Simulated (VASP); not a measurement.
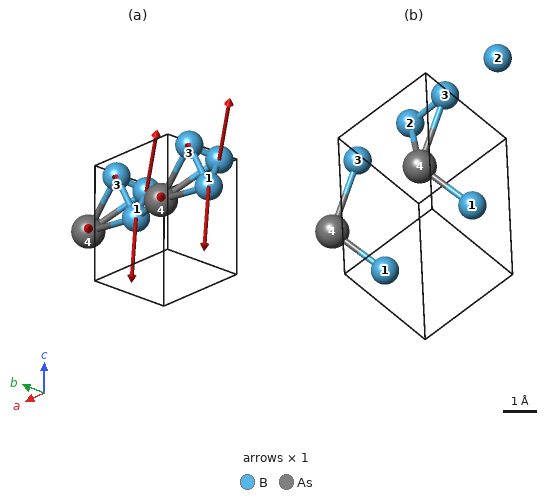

The structure of solid B$_{3}$As (a generated structure, set up in P1) before (left) and after (right) a relaxation, at one scale. The red arrows give the displacements (the part carried along by the change of the cell is left out), at their true length.

The picture is a ball-and-stick view of the cell of the calculation, seen from a free direction.

The run lets cell and atoms move.

The calculation used Kohn-Sham DFT of a periodic cell, PBE, VASP PAW PBE potentials, recommended (VASP 6.6.1).

Input file:
```
SYSTEM = B3As
ALGO     = Normal         ! electronic algorithm
EDIFF    = 1E-6           ! SCF threshold, eV
EDIFFG   = -0.04          ! ionic threshold
ENCUT    = 600            ! plane-wave cutoff, eV
GGA      = PE             ! functional
IBRION   = 2              ! ionic algorithm
ISIF     = 3              ! what is computed and relaxed
ISMEAR   = 0              ! smearing method
LASPH    = .TRUE.         ! aspherical terms in the spheres
LCHARG   = .FALSE.        ! write CHGCAR
LREAL    = .FALSE.        ! projectors in reciprocal space
LWAVE    = .FALSE.        ! write WAVECAR
NELM     = 100            ! most SCF steps
NSW      = 90             ! ionic steps
PREC     = Accurate       ! precision mode
SIGMA    = 0.1            ! smearing width, eV
```

Run as
```bash
cat potpaw_PBE.64/B/POTCAR potpaw_PBE.64/As/POTCAR > POTCAR
mpirun -np 1 vasp_std > vasp.out
```

Summarise the run.

Answer. Over 50 geometry steps the energy falls by 11.959 eV per cell of the calculation. Largest force component: 45 eV/Å at the start, 0.034 eV/Å at the end. The pressure goes from 67.29 to −0.19 GPa. B2 moves most relative to the cell: 2.39 Å along [−2 1 1]. By element the largest moves are B 2.39 Å, As 0.69 Å. The volume changes by +24.5 %, with a 4.228 → 4.714 Å (+11.5 %), b 3.220 → 3.931 Å (+22.1 %), c 3.701 → 4.210 Å (+13.7 %), α 87.7° → 57.2°, β 90.2° → 113.2°, γ 106.2° → 105.0°. Some distances before and after: B1–B2 1.474 → 4.773 Å, B1–As4 1.742 → 4.377 Å, B2–B3 4.183 → 1.614 Å, B3–As4 4.657 → 2.170 Å. New near contacts form, among them: B1–B2 (another periodic image) (2.76 → 1.61 Å), B1–B3 (another periodic image) (2.36 → 1.61 Å), B2–B3 (another periodic image) (4.18 → 1.61 Å). Near contacts open, among them: B1–As4 (1.74 → 4.38 Å), B1–B2 (1.47 → 4.77 Å), B1–B3 (1.69 → 3.73 Å), B2–B3 (1.07 → 3.16 Å). The space group stays P1 (No. 1). The volume changes by over a tenth within one run on a fixed set of plane waves, so the end point should be relaxed again from the new cell.

Run time: the PBE cell relaxation behind this (4 atoms in its input) took 9.6 min on one MPI rank of Intel Xeon 6975P-C (Granite Rapids). The host was shared with other jobs, which can slow a run.
